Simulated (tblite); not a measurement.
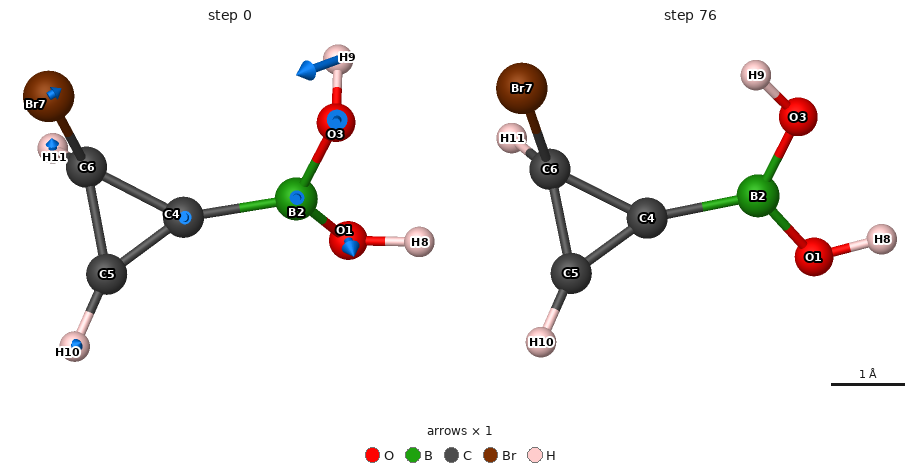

The structure of C₃H₄BBrO₂ before (left) and after (right) a relaxation, at one scale. The blue arrows give the displacements, at their true length.

Style: ball-and-stick. Shown at a tilt.

Computed with GFN2-xTB geometry optimisation, gas phase in tblite. 

Summarise the run.

The energy falls by 112.8 kJ/mol in 76 geometry steps. The atom that moves furthest after the best rigid fit is H9 (0.82 Å). Largest moves by element: H 0.82 Å, O 0.47 Å, Br 0.21 Å, B 0.21 Å, C 0.17 Å. Near-neighbour distances that change, for instance: O1–B2 1.456 → 1.344 Å, B2–O3 1.459 → 1.354 Å, C6–Br7 1.928 → 1.981 Å, O1–H8 0.997 → 0.958 Å. Bond angles that change, for instance: C5–C6–H11 113.2° → 124.5°, Br7–C6–H11 119.3° → 108.2°, B2–O3–H9 109.6° → 117.5°. Among other motions, torsion angles change about B2–O3 by about 100°, O1–B2 by about 25°. Cost: 0.7 s on 1 thread of Arm Neoverse N1, on a shared host.
